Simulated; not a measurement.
# Geometry relaxation of Zn₈H₂₆S₈ (part 3 of 3)

Zn₈H₂₆S₈ (Zn8S8 wurtzite bond disc); RKS PBE-D4/def2-SVP. The run did not end well. The geometry: GFN1-xTB start.

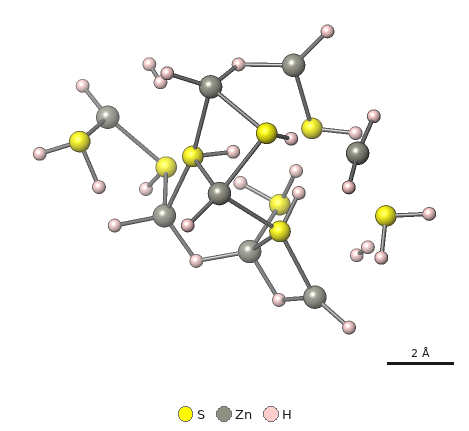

The geometry at step 57 of the log (ball-and-stick view, seen at a tilt).

**Trajectory as extended XYZ, continued**
```
42
Properties=species:S:1:pos:R:3:forces:R:3 step=39 energy=-474288.50593
S    -2.2198   -3.1865   -0.3097   -0.0242  -0.0915  -0.0101
Zn   -4.2820   -2.1249   -0.3582   -0.0437   0.0020   0.0083
S    -4.3113   -0.7970    1.7864   -0.0835  -0.2403   0.1886
S     0.7553   -2.4708   -2.0761   -0.1051  -0.0627   0.0292
Zn   -1.0097   -2.6744    1.8080    0.0322  -0.0189  -0.0022
S    -1.2020   -0.3102    1.3489   -0.0276  -0.0528  -0.0581
Zn   -2.0294    2.1704    1.4925   -0.0122   0.0025  -0.0125
S    -0.3282    0.8284   -1.8957    0.0397   0.0263  -0.2212
Zn    1.5153   -2.3609    0.2351   -0.0027   0.0321  -0.0193
S     2.2265   -0.0862    0.5642    0.1012  -0.0789   0.0980
Zn    0.7499    0.9896    2.3111   -0.0142   0.0174  -0.0400
S     0.2832    2.9554    1.0000   -0.0336   0.0982   0.1752
Zn   -1.7250    2.6931   -1.1974    0.0510   0.0466  -0.0257
Zn    4.1047   -1.6689    0.0983   -0.0168   0.0023   0.0017
S     4.0558    2.1225   -1.0373    0.1702   0.1506  -0.0409
Zn    2.5746    4.4337    0.1388   -0.0020  -0.0045  -0.0100
H    -2.6593   -4.4766   -0.2065    0.0333   0.0950  -0.0026
H    -0.5046   -2.9568   -1.7332    0.1041   0.0264  -0.0288
H    -3.8663   -0.3818   -1.6408    0.0415   0.0171  -0.0056
H    -5.6590   -2.2600   -1.0722    0.0227   0.0068   0.0168
H    -5.5212   -1.3241    2.1962    0.2150   0.0684  -0.0602
H    -3.5665   -1.6981    2.5223   -0.0883   0.1234  -0.1166
H     3.6446   -1.4721   -2.2484    0.1058   0.2673   0.0530
H     0.2565   -1.1306   -2.1124   -0.0023   0.0329  -0.0014
H    -1.6793   -3.2030    3.1298   -0.0191   0.0266  -0.0183
H    -0.8997   -0.2969    0.0133   -0.0055   0.0081   0.0870
H    -2.6206    2.4636    2.9052    0.0132   0.0022  -0.0359
H    -0.0629    1.2456   -3.1715   -0.0152  -0.0488   0.1590
H    -3.1088   -0.2466   -1.5089   -0.0541  -0.0083   0.0191
H     3.1074   -3.0467    0.0412    0.0145   0.0054   0.0152
H     0.6067   -3.1636    1.3320   -0.0424  -0.0028   0.0308
H     1.6589    0.3402   -0.6183   -0.0719   0.0427  -0.0765
H     1.1353    0.7174    3.7936   -0.0066   0.0025  -0.0168
H     0.4941    2.3299   -0.2006    0.0346  -0.0647  -0.1067
H    -2.7423    2.0270   -0.0407   -0.0305  -0.0101   0.0429
H    -1.7971    3.9529   -2.1066   -0.0111   0.0023  -0.0011
H     3.9239   -0.7537   -2.0907   -0.1041  -0.2703  -0.0542
H     5.6034   -1.3183    0.2531    0.0046   0.0064   0.0014
H     4.9045    3.0549   -1.5825   -0.1333  -0.1567   0.0869
H     4.8844    1.8992    0.0221   -0.0335   0.0042  -0.0534
H     3.3949    4.4694    1.4711   -0.0103  -0.0080  -0.0172
H     1.9146    4.7154   -1.2556    0.0104   0.0036   0.0221
42
Properties=species:S:1:pos:R:3:forces:R:3 step=45 energy=-474288.69223
S    -2.3303   -3.1578   -0.4887    0.0058   0.0221  -0.0097
Zn   -4.4553   -2.1703   -0.0691    0.0009  -0.0022   0.0065
S    -4.2760   -1.3070    2.2231   -0.0229  -0.0802   0.0280
S     0.7902   -2.4169   -2.0732   -0.0433   0.0282   0.0009
Zn   -1.0871   -2.5851    1.5308   -0.0150  -0.0140  -0.0030
S    -1.3527   -0.2286    1.1167    0.0437  -0.0229  -0.0422
Zn   -2.1305    2.2891    1.1608    0.0172   0.0347   0.0018
S    -0.0398    0.9682   -2.0555    0.0615   0.0166  -0.0686
Zn    1.4534   -2.2760    0.2625    0.0072  -0.0225   0.0075
S     2.1714   -0.0318    0.6401   -0.0353   0.0135  -0.0038
Zn    0.5367    1.0193    2.2851   -0.0046  -0.0012   0.0232
S     0.2394    3.0315    1.0084   -0.0201  -0.0306  -0.0095
Zn   -1.4751    2.8448   -1.4849    0.0189   0.0050  -0.0153
Zn    4.0451   -1.6205    0.2063   -0.0102   0.0012  -0.0094
S     4.0150    2.0696   -1.1131    0.0450   0.0028  -0.0034
Zn    2.6611    4.3546    0.1962    0.0252   0.0547  -0.0107
H    -2.6649   -4.4680   -0.3132    0.0098   0.0196  -0.0011
H    -0.5007   -2.8503   -1.8120   -0.0004   0.0054   0.0043
H    -4.1008   -0.3437   -1.2395    0.3886   0.1374   0.3088
H    -5.8225   -2.3606   -0.7936    0.0110  -0.0110   0.0180
H    -5.1839   -2.1932    2.7365    0.0315   0.0278  -0.0135
H    -3.1279   -2.1347    2.5634   -0.0179   0.0347  -0.0122
H     3.6529   -1.5051   -2.2092   -0.0150  -0.0516  -0.0059
H     0.3757   -1.0494   -2.2069    0.0240  -0.0208  -0.0003
H    -1.9562   -2.9240    2.8428    0.0141  -0.0101   0.0128
H    -0.8480   -0.1884   -0.1497   -0.0006   0.0117  -0.0008
H    -2.8853    2.5490    2.4977   -0.0137   0.0110  -0.0251
H     0.6753    1.4913   -3.0954   -0.0561  -0.0346   0.1257
H    -3.4879   -0.1374   -0.7698   -0.4098  -0.1472  -0.2785
H     3.0417   -2.9997    0.1875   -0.0053   0.0064  -0.0070
H     0.5229   -3.1248    1.3426    0.0048   0.0171  -0.0217
H     1.5958    0.4144   -0.5556    0.0045  -0.0002  -0.0044
H     0.7919    0.6748    3.7822   -0.0105   0.0014  -0.0119
H     0.5561    2.4007   -0.1747   -0.0072   0.0072   0.0043
H    -2.6232    2.1565   -0.4509    0.0202  -0.0053  -0.0134
H    -1.4760    4.1451   -2.3367    0.0136   0.0040   0.0048
H     3.8658   -0.7785   -2.0456    0.0138   0.0549   0.0080
H     5.5477   -1.2670    0.3170   -0.0037   0.0031   0.0097
H     4.9026    2.9289   -1.6956   -0.0331  -0.0191   0.0126
H     4.8852    1.7515   -0.1151   -0.0089  -0.0055  -0.0106
H     3.4736    4.2861    1.5337   -0.0306  -0.0211  -0.0312
H     2.0245    4.7436   -1.1853    0.0032  -0.0204   0.0364
42
Properties=species:S:1:pos:R:3:forces:R:3 step=51 energy=-474288.76278
S    -2.4132   -3.0247   -0.5585    0.0006   0.0131   0.0247
Zn   -4.5884   -2.3361    0.1580   -0.0066   0.0147   0.0054
S    -4.2968   -1.5537    2.4564    0.0071  -0.0468   0.0020
S     0.7526   -2.3934   -2.1526    0.0004   0.0059   0.0054
Zn   -1.0843   -2.5232    1.4084    0.0122  -0.0057  -0.0240
S    -1.4350   -0.1739    1.0221   -0.0066   0.0096   0.0010
Zn   -2.1891    2.4181    0.8757   -0.0436   0.0127   0.0152
S     0.1991    1.0488   -2.1481   -0.0185  -0.0099  -0.0006
Zn    1.4499   -2.2669    0.1735    0.0038  -0.0139   0.0130
S     2.0900   -0.0302    0.6836    0.0126  -0.0116   0.0197
Zn    0.3966    0.9916    2.3095    0.0000  -0.0073   0.0121
S     0.1959    3.0320    1.0463    0.0054   0.0063  -0.0032
Zn   -1.1933    2.9745   -1.6632   -0.0128   0.0137  -0.0082
Zn    4.0039   -1.5361    0.2136   -0.0029  -0.0011   0.0031
S     4.0089    1.9953   -1.1053    0.0424   0.0024  -0.0128
Zn    2.6654    4.3069    0.1970    0.0617  -0.0032  -0.0430
H    -2.6025   -4.3741   -0.5214   -0.0069  -0.0169  -0.0081
H    -0.5757   -2.6633   -1.8539    0.0008  -0.0012  -0.0034
H    -4.5118   -0.3171   -0.8008    0.1383   0.0074   0.1108
H    -5.9749   -2.7027   -0.4524    0.0159   0.0030   0.0031
H    -5.0177   -2.5854    2.9880    0.0175   0.0310  -0.0105
H    -2.9967   -2.2525    2.6378   -0.0113   0.0035  -0.0040
H     3.6521   -1.4782   -2.1581   -0.0098  -0.0431  -0.0071
H     0.5105   -0.9961   -2.3142   -0.0004  -0.0030  -0.0073
H    -1.8479   -2.8957    2.7860   -0.0095   0.0050   0.0036
H    -0.8326   -0.0617   -0.1971   -0.0032  -0.0069  -0.0036
H    -3.2040    2.7313    2.0196    0.0420  -0.0153  -0.0388
H     1.2437    1.6343   -2.7930    0.0239   0.0120  -0.0069
H    -3.8581   -0.2097   -0.3765   -0.1423  -0.0228  -0.0990
H     3.0474   -2.9520    0.0962   -0.0121   0.0038  -0.0017
H     0.4931   -3.1383    1.2066   -0.0077   0.0121  -0.0078
H     1.5204    0.4348   -0.5197    0.0065   0.0190  -0.0178
H     0.5985    0.6372    3.8124   -0.0046   0.0042  -0.0080
H     0.5613    2.3832   -0.1127    0.0074   0.0022   0.0060
H    -2.4111    2.1814   -0.7965    0.0098   0.0169   0.0157
H    -1.0565    4.3386   -2.3927   -0.0051  -0.0206   0.0102
H     3.8460   -0.7366   -2.0354    0.0094   0.0458   0.0052
H     5.4965   -1.1677    0.3966    0.0002  -0.0006  -0.0003
H     4.9347    2.7973   -1.7101   -0.0313  -0.0183   0.0218
H     4.8839    1.5990   -0.1395   -0.0028  -0.0036  -0.0070
H     3.4988    4.2274    1.5185   -0.0579   0.0129  -0.0049
H     2.0400    4.6377   -1.2041   -0.0220  -0.0055   0.0501
42
Properties=species:S:1:pos:R:3:forces:R:3 step=57 energy=-474288.77275
S    -2.4610   -3.0129   -0.5788   -0.0079  -0.0015  -0.0017
Zn   -4.6176   -2.3793    0.2620    0.0007  -0.0071  -0.0060
S    -4.2474   -1.5786    2.5272   -0.0042   0.0225  -0.0062
S     0.7248   -2.3310   -2.1808   -0.0039  -0.0026  -0.0002
Zn   -1.0821   -2.5233    1.3393   -0.0063   0.0070   0.0109
S    -1.4582   -0.1784    0.9394   -0.0078  -0.0142  -0.0101
Zn   -2.2153    2.4270    0.7971    0.0185  -0.0097  -0.0047
S     0.2935    1.1302   -2.1539   -0.0028  -0.0094  -0.0056
Zn    1.4402   -2.2443    0.1414    0.0034   0.0073  -0.0015
S     2.0866   -0.0236    0.7151    0.0010  -0.0098   0.0049
Zn    0.3131    0.9733    2.3036    0.0114  -0.0010  -0.0070
S     0.1629    3.0308    1.0646    0.0016   0.0147   0.0193
Zn   -1.1363    3.0307   -1.7010   -0.0091  -0.0113   0.0044
Zn    3.9914   -1.5311    0.2219   -0.0012  -0.0003  -0.0026
S     4.1247    1.9552   -1.0085   -0.0073  -0.0127   0.0136
Zn    2.6478    4.2616    0.1203   -0.0047  -0.0034  -0.0035
H    -2.6349   -4.3661   -0.5960    0.0007   0.0079   0.0052
H    -0.6089   -2.5681   -1.8808    0.0055   0.0018  -0.0017
H    -4.6900   -0.3592   -0.6380    0.0462   0.0107   0.0078
H    -6.0045   -2.8046   -0.3076    0.0028   0.0005  -0.0001
H    -4.9307   -2.6088    3.1032   -0.0046  -0.0126   0.0030
H    -2.9167   -2.2696    2.6523    0.0112  -0.0082   0.0040
H     3.6596   -1.4573   -2.1566    0.0021   0.0149   0.0021
H     0.5348   -0.9269   -2.3457   -0.0034   0.0020  -0.0017
H    -1.8046   -2.8734    2.7531    0.0009   0.0012  -0.0063
H    -0.8291   -0.0605   -0.2661   -0.0030   0.0023   0.0160
H    -3.2585    2.6956    1.9176   -0.0137   0.0079   0.0164
H     1.3647    1.7447   -2.7257    0.0077   0.0031  -0.0025
H    -3.9844   -0.2377   -0.3233   -0.0434  -0.0088  -0.0112
H     3.0280   -2.9395    0.0560    0.0008   0.0007  -0.0031
H     0.4855   -3.1442    1.1480    0.0024  -0.0067   0.0007
H     1.5590    0.4738   -0.4957    0.0001   0.0020   0.0015
H     0.4727    0.5879    3.8035    0.0010   0.0020  -0.0023
H     0.5562    2.3870   -0.0880    0.0006  -0.0079  -0.0101
H    -2.3696    2.2081   -0.8756    0.0025   0.0095  -0.0157
H    -1.0300    4.4044   -2.4122   -0.0037   0.0083   0.0021
H     3.8570   -0.7148   -2.0320   -0.0023  -0.0136  -0.0003
H     5.4888   -1.1894    0.4209   -0.0003  -0.0010   0.0026
H     5.0617    2.7387   -1.6151    0.0123   0.0101  -0.0065
H     5.0078    1.5045   -0.0733   -0.0044   0.0028  -0.0050
H     3.4144    4.3757    1.4765   -0.0173   0.0131  -0.0351
H     2.0045    4.3934   -1.3079    0.0178  -0.0106   0.0359
42
Properties=species:S:1:pos:R:3:forces:R:3 step=64 energy=-474288.78438
S    -2.4631   -2.9884   -0.6069   -0.0027  -0.0068   0.0035
Zn   -4.6234   -2.3557    0.2268    0.0009  -0.0032  -0.0001
S    -4.2571   -1.5881    2.5013   -0.0068   0.0171  -0.0001
S     0.7211   -2.3282   -2.2014   -0.0054  -0.0045  -0.0033
Zn   -1.0903   -2.5271    1.3216   -0.0046   0.0014   0.0017
S    -1.4397   -0.1737    0.9785   -0.0072  -0.0005   0.0101
Zn   -2.1740    2.4461    0.8805    0.0089  -0.0071  -0.0137
S     0.2701    1.1278   -2.1431   -0.0174  -0.0063   0.0044
Zn    1.4330   -2.2850    0.1210    0.0005   0.0043  -0.0024
S     2.0926   -0.0769    0.7290    0.0019  -0.0076  -0.0055
Zn    0.3546    0.9354    2.3424   -0.0039  -0.0064  -0.0105
S     0.2312    2.9901    1.0868    0.0054   0.0162   0.0005
Zn   -1.1359    3.0385   -1.6423    0.0068  -0.0085  -0.0019
Zn    3.9891   -1.5867    0.2066    0.0011   0.0049  -0.0034
S     4.1509    1.9578   -0.8641    0.0022  -0.0143   0.0201
Zn    2.5270    4.2947   -0.0973    0.0220   0.0200  -0.0006
H    -2.6362   -4.3415   -0.6225   -0.0012   0.0064  -0.0007
H    -0.6148   -2.5584   -1.9041    0.0075   0.0018  -0.0031
H    -4.6381   -0.3352   -0.6873    0.0236   0.0093   0.0111
H    -6.0054   -2.7658   -0.3641    0.0007   0.0026  -0.0007
H    -4.9538   -2.6196    3.0594   -0.0015  -0.0077   0.0005
H    -2.9266   -2.2929    2.6277    0.0050  -0.0052  -0.0038
H     3.6564   -1.4171   -2.1558    0.0037   0.0113   0.0024
H     0.5396   -0.9207   -2.3459    0.0016  -0.0003   0.0013
H    -1.8287   -2.8952    2.7261    0.0064   0.0001  -0.0067
H    -0.8097   -0.0183   -0.2246    0.0002   0.0013   0.0154
H    -3.1741    2.7400    2.0341   -0.0081   0.0019   0.0104
H     1.3739    1.7949   -2.5820    0.0106   0.0109   0.0009
H    -3.9549   -0.2135   -0.3283   -0.0234  -0.0059  -0.0109
H     3.0161   -2.9850    0.0131   -0.0015  -0.0015   0.0013
H     0.4665   -3.1774    1.1242    0.0044  -0.0040   0.0006
H     1.5584    0.4341   -0.4696    0.0068  -0.0107   0.0106
H     0.5410    0.5641    3.8424   -0.0017   0.0013  -0.0028
H     0.5496    2.2995   -0.0636   -0.0001  -0.0047  -0.0078
H    -2.3635    2.2310   -0.7885   -0.0009   0.0003   0.0024
H    -1.0638    4.4234   -2.3367   -0.0044   0.0096  -0.0006
H     3.8626   -0.6837   -1.9958   -0.0039  -0.0110  -0.0011
H     5.4879   -1.2660    0.4267    0.0013   0.0000   0.0035
H     5.0703    2.7473   -1.4900    0.0080   0.0105  -0.0064
H     5.0654    1.4952    0.0367   -0.0040   0.0029  -0.0089
H     3.2667    4.8509    1.1587   -0.0217  -0.0143  -0.0206
H     1.9290    4.0292   -1.5298   -0.0091  -0.0036   0.0151
42
Properties=species:S:1:pos:R:3:forces:R:3 step=70 energy=-474288.78871 accepted=F
S    -2.4437   -2.8834   -0.6886    0.0135  -0.0075   0.0086
Zn   -4.5953   -2.2062    0.1288   -0.0071   0.0176   0.0100
S    -4.2551   -1.6012    2.4623   -0.0092  -0.0480  -0.0094
S     0.7921   -2.3373   -2.2244    0.0048   0.0077   0.0042
Zn   -1.0885   -2.5576    1.2844   -0.0008   0.0067  -0.0109
S    -1.3990   -0.1810    1.1004    0.0290   0.0236   0.0013
Zn   -2.1672    2.4257    1.0223   -0.0303   0.0044   0.0337
S     0.1747    1.0920   -2.1145    0.2169   0.2048   0.0092
Zn    1.4635   -2.3593    0.1121   -0.0016  -0.0069  -0.0052
S     2.1209   -0.1617    0.7703   -0.0105   0.0202   0.0198
Zn    0.4100    0.9474    2.3776    0.0131  -0.0090   0.0359
S     0.2735    2.9492    1.0127    0.0280  -0.0327  -0.0642
Zn   -1.2830    2.9440   -1.5493   -0.0402  -0.0258   0.0251
Zn    4.0253   -1.6501    0.2227    0.0116  -0.0023   0.0133
S     4.1927    1.9383   -0.7456    0.1530   0.0095   0.1117
Zn    2.3597    4.2053   -0.4378    0.0829   0.0117   0.0522
H    -2.6693   -4.2277   -0.7358    0.0023   0.0017  -0.0045
H    -0.5515   -2.5462   -1.9512   -0.0035   0.0000   0.0005
H    -4.5287   -0.1482   -0.6653   -0.0256  -0.0117  -0.0140
H    -5.9822   -2.5179   -0.5115    0.0107  -0.0017   0.0067
H    -4.9896   -2.6553    2.9275    0.0189   0.0313  -0.0063
H    -2.9498   -2.3483    2.5643   -0.0127  -0.0002   0.0075
H     3.7223   -1.4050   -2.1198   -0.0045  -0.0096   0.0029
H     0.6214   -0.9270   -2.3257   -0.0065   0.0030   0.0037
H    -1.8594   -2.9921    2.6504   -0.0061  -0.0039   0.0028
H    -0.8068    0.0502   -0.1184    0.0039   0.0037  -0.0443
H    -3.0461    2.7669    2.2646    0.0290  -0.0115  -0.0387
H     1.2373    2.0013   -2.2077   -0.1828  -0.1626   0.0010
H    -3.8499   -0.0672   -0.2906    0.0187   0.0037   0.0144
H     3.0483   -3.0491    0.0059   -0.0073   0.0029  -0.0037
H     0.4555   -3.2495    1.0761   -0.0065   0.0130  -0.0023
H     1.5976    0.3396   -0.4208   -0.0257   0.0170  -0.0182
H     0.6783    0.6882    3.8907   -0.0001   0.0054  -0.0304
H     0.4505    2.1314   -0.0959   -0.0195   0.0187   0.0444
H    -2.4927    2.1798   -0.6198    0.0168   0.0174  -0.0055
H    -1.2249    4.3544   -2.2046    0.0081  -0.0118   0.0014
H     3.9077   -0.6764   -1.9197    0.0100   0.0049  -0.0007
H     5.5226   -1.3576    0.4907   -0.0105  -0.0042  -0.0069
H     5.0583    2.7414   -1.4348   -0.0415  -0.0376   0.0383
H     5.1281    1.6484    0.2134   -0.0865   0.0195  -0.1135
H     2.9849    5.1742    0.6345   -0.1038  -0.1195  -0.1542
H     1.9573    3.5278   -1.8301   -0.0288   0.0584   0.0840
```

**What the run reported**

- outcome: not converged
- wall time: 5.4 min (CPU time 8.3 min)
- peak memory: 1.2 GiB

**What went wrong**

The run did not converge: “geometry relaxation did not converge after 70 steps: max|allowed force component| = 1.38e-1 eV/Å (threshold 3.0e-2). Raise `relax.max_steps` over both its present limit and 70, loosen `relax.f_tol`, or start from a geometry closer to equilibrium …” Its last values aren't those of a finished run.

Hardware used: one NVIDIA H100 GPU, with 2 threads of AMD EPYC 7R13. The host and GPU were shared, and the program was a development build.
